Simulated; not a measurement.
# Si3Se2: one candidate structure

Where does Si3Se2 go from the start given, anti-tetradymite type (R-3m, No. 166)?

Method: DFT PBE, scalar-relativistic, plane waves, PAW.

## (1) Starting point

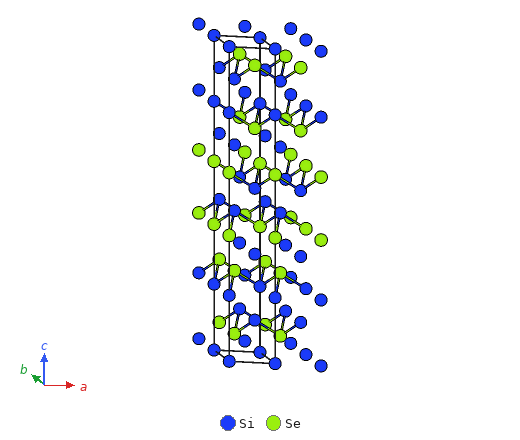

The starting structure, seen slightly off an axis (silicon blue, selenium green). 2×2×1 cells are drawn. Atoms on the faces are drawn again on the opposite ones. The cell drawn here is the conventional one.

Structure file:

```xyz
5
Lattice="1.8293 1.0562 8.4798 -1.8293 1.0562 8.4798 0.0000 -2.1123 8.4798" Properties=species:S:1:pos:R:3 pbc="T T T"
Si    0.0000    0.0000    0.0000
Si    0.0000    0.0000    5.3296
Si    0.0000    0.0000   20.1098
Se    0.0000    0.0000   10.1758
Se    0.0000    0.0000   15.2636
```

## (2) A first look at the start

The input, input.yaml:

```yaml
crystal:
  lattice:
    - [1.8293130446, 1.0561543787, 8.4797938912]
    - [-1.8293130446, 1.0561543787, 8.4797938912]
    - [0.0, -2.1123087575, 8.4797938912]
  atoms:
    - { symbol: Si, position: [0.0, 0.0, 0.0] }
    - { symbol: Si, position: [0.2095, 0.2095, 0.2095] }
    - { symbol: Si, position: [0.7905, 0.7905, 0.7905] }
    - { symbol: Se, position: [0.4, 0.4, 0.4] }
    - { symbol: Se, position: [0.6, 0.6, 0.6] }
basis:
  ecutwfc: 420
kpoints:
  mp_grid: { grid: [6, 6, 6] }
hamiltonian:
  xc: pbe
scf:
  occupations: { method: gaussian, width: 0.1 }
  lower_state_search: "off"
output:
  forces: true
  stress: true
  eigenvalues: true
```

Command:

```sh
$ dft run input.yaml --threads 1 --pin off --max-ram 2560MiB --backend cpu --events-out ev --progress --plain --runs-dir out
```

The log of the run (excerpt; [...] marks lines left out):

```text
[...]
SCF converged after 7 iterations
Free energy (F): -12843.646647 eV
[...]
E sigma→0 (E₀):  -12843.641546 eV
Entropy (-TS):   -0.010202 eV (-2.040 meV/atom)
Fermi energy:    9.549298 eV
[...]
--- Forces (eV/Å), atoms counted from 1 ---
  atom   1  Si    -0.00000000     0.00000000     0.00000000
  atom   2  Si    -0.00000000     0.00000000    -1.98659191
  atom   3  Si     0.00000000    -0.00000000     1.98659191
  atom   4  Se    -0.00000000     0.00000000    -0.49864832
  atom   5  Se     0.00000000    -0.00000000     0.49864832
[...]
--- Stress (GPa, compression-positive) ---
        1.420366       0.000000       0.000000
        0.000000       1.420366      -0.000000
        0.000000      -0.000000       2.086725
  P = ⅓ Tr σ = 1.6425 GPa (16.425 kbar)
--- Band table (eV; the first three rows and the last of 32) ---
  k-point 0: bands = ["-39.6707", "-39.6706", "-39.6679", "-39.6679", "-39.6678", "-39.6678", "-39.6587", "-39.6587", "-39.6587", "-39.6587", "-6.6869", "-6.0574", "-0.9808", "2.5602", "2.8067", "6.6460", "6.6460", "6.6551", "6.6551", "8.6173", "8.6295", "10.5819", "10.5819", "11.0300", [...]
[...]
```

Wall time 4.2 s (1 thread of Intel Xeon Platinum 8488C (Sapphire Rapids), shared host); peak memory 0.41 GiB.

The probe gives pressure 1.6 GPa, largest force 1.99 eV/Å, gap on this mesh none (metal). With stress or forces this large, a rough relaxation on a coarse mesh goes ahead of the careful one.

[end of part 1 of 3]
